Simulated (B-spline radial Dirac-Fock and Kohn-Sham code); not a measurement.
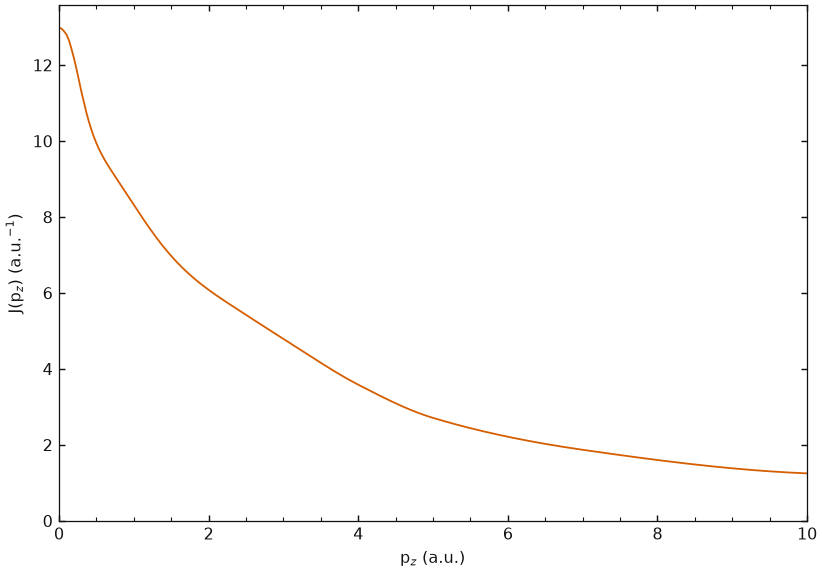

The total Compton profile J(pz). Species: atomic Lr, configuration [Rn] 5f14 6d1 7s1 7p1, which is not the ground configuration. Level of theory: the impulse approximation on the Dirac–Fock momentum density (average of configuration); calculated with a radial B-spline solver.

What is the half width at half maximum?

Answer. About 1.7 a.u.

What is the peak value?

Answer. J(0) = 13.0 a.u.⁻¹.
